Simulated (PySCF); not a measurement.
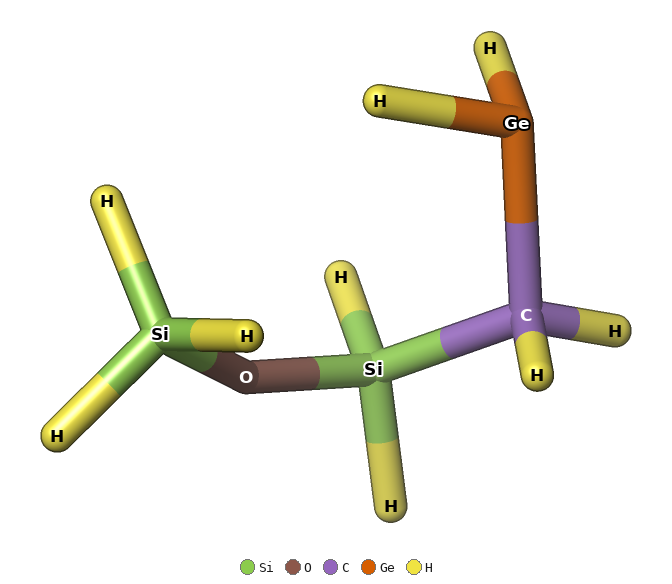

Charge 0, doublet. The computed structure is the end point of a GFN2-xTB optimisation. No frequency run is at hand to confirm it as a minimum. Level of theory: UKS B3LYP, def2-TZVP-core on Ge, pcH-1 on C H O Si, non-relativistic (PySCF 2.14.0).

Estimate the isotropic g value.

2.01369.

Give the ⟨S²⟩ of the determinant at this level.

0.751.

The geometry is semi-empirical. Around Ge, Si such bond lengths and angles can be off by a tenth of an ångström or more and by several degrees, and values that hang on the shape move with them.

Cost: the PySCF run behind this (14 atoms in its input) took 3.2 min on one thread of Arm Neoverse V1, with a peak memory of 1.3 GiB. The host was shared, so the time is rough.
